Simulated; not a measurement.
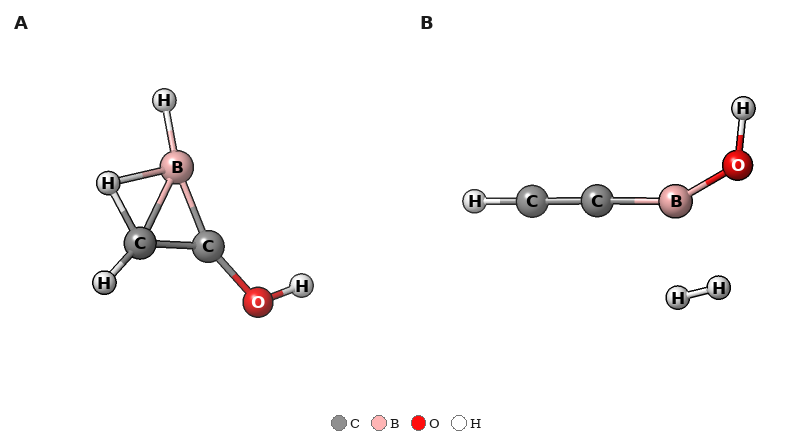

2 stationary structures of one formula. Charge +1, singlet. Geometries: PBE0-D4/def2-TZVP. Electronic energies: r2SCAN-D4/def2-TZVPP, without zero-point energy. No frequency run is at hand to confirm each as a minimum. Each is one conformer, not always the lowest.

Question: Which structure is the most stable?

Answer: B is lowest (Cs); A lies 5.8 kcal/mol above it (Cs).

Give E(B) − E(A) in kcal/mol at these levels too: r2SCAN-D4/def2-TZVPP; B3LYP-D4/def2-TZVPP; PBE-D4/def2-TZVPP; ωB97M-V/def2-TZVPP; PBE0-D4/def2-TZVPP; RHF-CCSD(T) (frozen core)/def2-TZVPP.

| level | E(B) − E(A) (kcal/mol) |
| --- | --- |
| r2SCAN-D4/def2-TZVPP | −5.8 |
| B3LYP-D4/def2-TZVPP | −10.5 |
| PBE-D4/def2-TZVPP | −4.2 |
| ωB97M-V/def2-TZVPP | −5.8 |
| PBE0-D4/def2-TZVPP | −1.1 |
| RHF-CCSD(T) (frozen core)/def2-TZVPP | −9.9 |

Time and hardware: 12 timed runs behind this (inputs of 8 atoms) took 0.95 to 15 s of wall time each (median 1.4 s), on 2 threads of Intel Xeon 6975P-C. The hosts were shared, and the program was a development build.
